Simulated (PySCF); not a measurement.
**Run report: C3H6F2Si, NMR shielding calculation**

The run: NMR shielding calculation of C3H6F2Si, SMILES F[Si]1(F)CCC1. Method and program: GIAO PBE0/pcSseg-1 NMR shielding, non-relativistic, gas phase (PySCF 2.14.0).

The geometry comes from this level: GFN2-xTB, coordinate held. Figures and captions count atoms from 1; the log counts them from 0 in places.

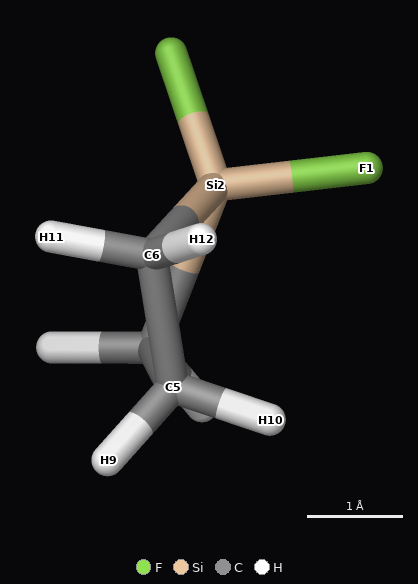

The structure (stick view, seen at an oblique angle; atoms are numbered from 1 in the order of the input).

## The input
```
{"job": {"kind": "nmr", "xc": "PBE0", "basis": "pcSseg-1", "every": 1, "pop": false}, "charge": 0, "multiplicity": 1}
F      1.955833    -0.550454     1.396839
Si     1.297974    -0.180902    -0.016139
F      2.610290    -0.181130    -0.938937
C     -0.327574    -1.061121    -0.432863
C     -1.051947     0.084700     0.309837
C     -0.022224     1.197313     0.015428
H     -0.535532    -2.058287    -0.052541
H     -0.566107    -1.050166    -1.492858
H     -2.055419     0.292774    -0.061440
H     -1.110261    -0.119859     1.376288
H     -0.199975     1.648312    -0.956499
H      0.021164     1.992305     0.755100
```

The first line tells a small driver script what to run in PySCF; the rest is the geometry in Å.

Machine: 1 CPU thread, shared host.

Run as:
```bash
OMP_NUM_THREADS=1 python <driver script> task.json out
```

## Output
```
coarse grid: 10776 points
cycle   1  E = -606.5798284923  dE =  6.234e-01  |g| = 7.553e-01  |ddm| = 3.125e+00
cycle   2  E = -606.5088282134  dE =  7.100e-02  |g| = 1.047e+00  |ddm| = 1.146e+00
cycle   3  E = -606.6798701052  dE = -1.710e-01  |g| = 6.679e-02  |ddm| = 6.612e-01
cycle   4  E = -606.6806508329  dE = -7.807e-04  |g| = 3.002e-02  |ddm| = 7.260e-02
cycle   5  E = -606.6808552131  dE = -2.044e-04  |g| = 3.899e-03  |ddm| = 2.485e-02
cycle   6  E = -606.6808581942  dE = -2.981e-06  |g| = 1.218e-03  |ddm| = 4.131e-03
final grid: 100992 points
cycle   7  E = -606.7273736178  dE = -3.012e-05  |g| = 7.429e-03  |ddm| = 2.011e-02
cycle   8  E = -606.7273641653  dE =  9.453e-06  |g| = 9.606e-03  |ddm| = 1.346e-02
cycle   9  E = -606.7273877201  dE = -2.355e-05  |g| = 7.654e-04  |ddm| = 7.775e-03
cycle  10  E = -606.7273877925  dE = -7.239e-08  |g| = 2.732e-04  |ddm| = 6.079e-04
cycle  11  E = -606.7273878027  dE = -1.023e-08  |g| = 3.100e-05  |ddm| = 1.636e-04
cycle  12  E = -606.7273878028  dE = -1.519e-10  |g| = 1.054e-05  |ddm| = 3.799e-05
```

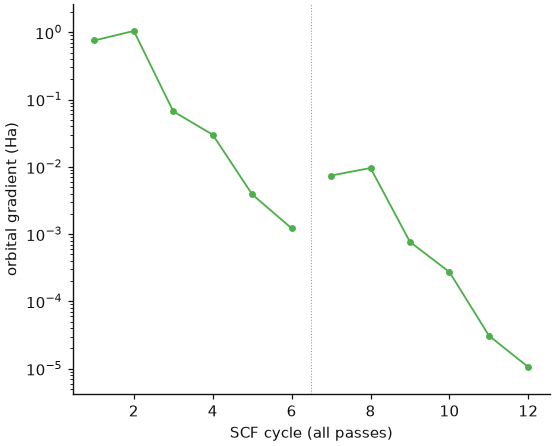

Convergence of the self-consistent field: orbital gradient against the SCF cycle. The dotted line marks the change from a coarse to the final integration grid. The first 6 cycles use a coarse grid, the final grid takes over at cycle 7, and the field converges after 12 cycles in all.

```
converged SCF energy = -606.7273878028

GIAO shielding tensors (ppm)
atom      isotropic    diamagn.    paramagn.     s11        s22        s33       span
  0 F      342.003     468.770    -126.766    282.654    342.579    400.776    118.122
  1 Si     358.599     875.454    -516.855    314.600    373.431    387.765     73.164
  2 F      296.364     468.532    -172.168    244.244    273.504    371.343    127.100
  3 C      151.443     256.411    -104.968     99.197    170.943    184.190     84.993
  4 C      172.846     252.354     -79.508    164.100    174.196    180.244     16.144
  5 C      150.897     256.355    -105.457     98.604    170.756    183.332     84.729
  6 H       29.915      30.793      -0.878     24.871     26.939     37.935     13.064
  7 H       29.607      31.751      -2.144     26.521     27.695     34.604      8.083
  8 H       29.742      30.979      -1.237     25.942     26.579     36.706     10.764
  9 H       30.481      32.161      -1.679     27.297     27.379     36.768      9.470
 10 H       29.595      31.767      -2.172     26.531     27.675     34.579      8.048
 11 H       29.901      30.823      -0.922     24.896     26.932     37.873     12.977
```

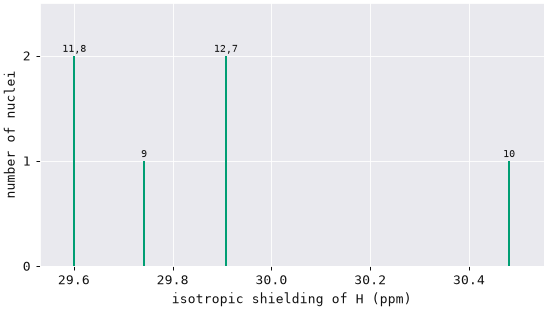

Isotropic shieldings of the hydrogen nuclei in this fixed geometry, labelled by atom number; shielding grows to the right, so chemical shift grows to the left. The least shielded is H11 (29.6 ppm), the most shielded H10 (30.5 ppm).

## Results in brief

```json
{"quantity": "outcome", "value": "converged"}
{"quantity": "total energy", "value": "−606.727388 hartree"}
{"quantity": "HOMO", "value": "−8.39 eV"}
{"quantity": "LUMO", "value": "0.88 eV"}
{"quantity": "dipole moment", "value": "2.49 D"}
{"quantity": "isotropic shielding, F", "value": "296.4 to 342.0 ppm"}
{"quantity": "isotropic shielding, Si", "value": "358.6 ppm"}
{"quantity": "isotropic shielding, C", "value": "150.9 to 172.8 ppm"}
{"quantity": "isotropic shielding, H", "value": "29.6 to 30.5 ppm"}
{"quantity": "wall time", "value": "11 s"}
{"quantity": "peak memory", "value": "0.7 GiB"}
```

Hardware used: one thread of Intel Xeon Platinum 8581C. The machine was shared with other jobs.
